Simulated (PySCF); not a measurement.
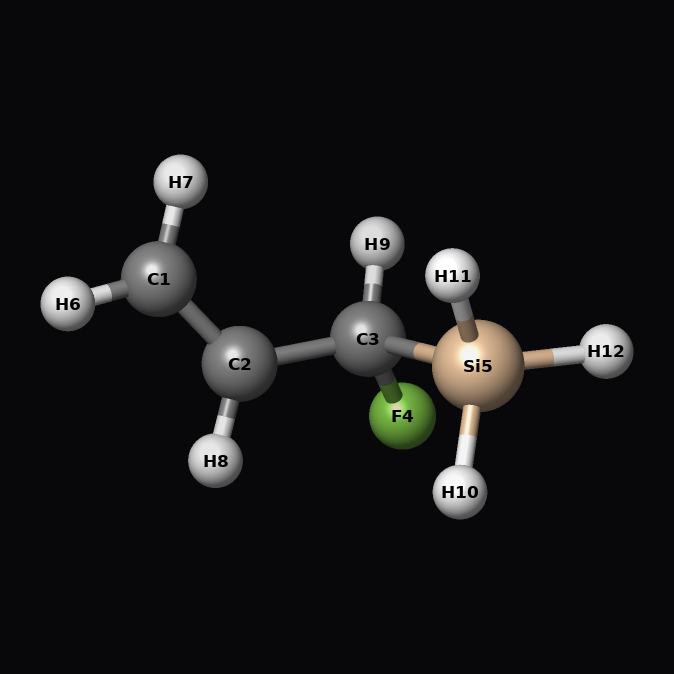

Computed geometry: PBE0-D3(BJ)/def2-SVP optimisation. No frequency run is at hand to confirm it as a minimum. Properties computed with delta-SCF UKS B3LYP, pcX-2 on the ionised atom, pcseg-1 elsewhere, spin-free X2C (PySCF 2.14.0).

Give the core-electron binding energies (to vacuum; p and d levels without spin–orbit splitting) of C1 1s, C2 1s, C3 1s, F4 1s, Si5 1s, Si5 2p.

```json
{"atom": "C1", "level": "1s", "binding energy (eV)": "290.6"}
{"atom": "C2", "level": "1s", "binding energy (eV)": "291.1"}
{"atom": "C3", "level": "1s", "binding energy (eV)": "292.7"}
{"atom": "F4", "level": "1s", "binding energy (eV)": "691.8"}
{"atom": "Si5", "level": "1s", "binding energy (eV)": "1845.3"}
{"atom": "Si5", "level": "2p", "binding energy (eV)": "107.1"}
```

The PySCF run behind this (12 atoms in its input) took 43 s (wall time) on one thread of Arm Neoverse V1, with a peak memory of 0.54 GiB. The host was shared with other jobs, which can slow a run.
